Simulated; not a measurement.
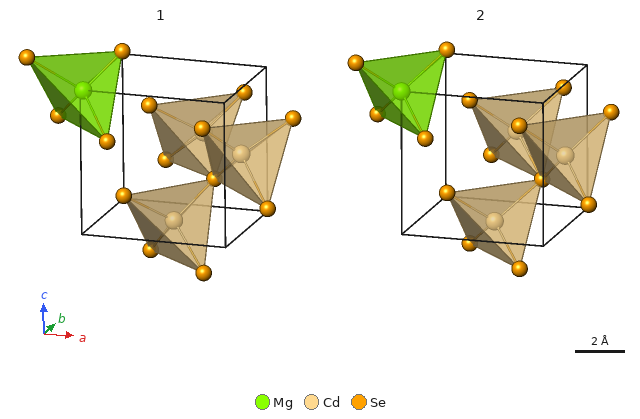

Two geometries of crystalline MgCd₃Se₄ (a generated structure, set up in P1) (coarse preliminary run), drawn at one scale. One is the start of a relaxation, the other its converged end. The picture is a polyhedral view of the cell of the calculation, seen slightly off an axis.

Computed with DFT PBE, scalar-relativistic, plane waves, PAW. Set-up: plane-wave cutoff 420 eV; k-point mesh 2 × 2 × 2; occupations gaussian; smearing width 0.1 eV; no spin polarisation; cell and atoms relaxed; force threshold 0.025 eV/Å; at most 60 steps.

> Which geometry has the lower energy?

Structure 2 is the relaxed one. A Cd atom moves most relative to the cell: 0.40 Å roughly along [−3 1 −1]. Largest moves by element: Cd 0.40 Å, Se 0.33 Å, Mg 0.21 Å. The drawn cell changes as follows: a 6.283 → 6.151 Å (−2.1 %), b 6.185 → 6.142 Å (−0.7 %), c 6.248 → 6.158 Å (−1.4 %), α 92.1° → 90.0°, β 90.3° → 90.0°, γ 92.0° → 90.1°; the volume changes by −4.0 %. Some distances before and after: Mg–Se 3.084 → 2.605 Å, Cd–Se 3.110 → 2.683 Å, Cd–Se 2.301 → 2.683 Å, Mg–Se 2.292 → 2.605 Å. Among the angles between lasting bonds that change: Se–Cd–Se 127.0° → 108.4°, Mg–Se–Cd 129.1° → 110.8°, Cd–Se–Cd 125.5° → 108.2°. The space group, which depends on the tolerance, stays P1 (No. 1). After 4 accepted moves (5 points after the start) the energy has fallen by 2.268 eV per cell of the calculation. The largest force component goes from 2.8 to 0.0027 eV/Å. The pressure goes from 2.43 to −0.02 GPa. The SCF was repeated once at an unchanged geometry on a basis and grid sized afresh for the cell, which shifted the energy by 1.6 meV per cell of the calculation at most. Cost: 19 s on 4 threads of Arm Neoverse V1, with other jobs on the host, peak memory 0.77 GiB.
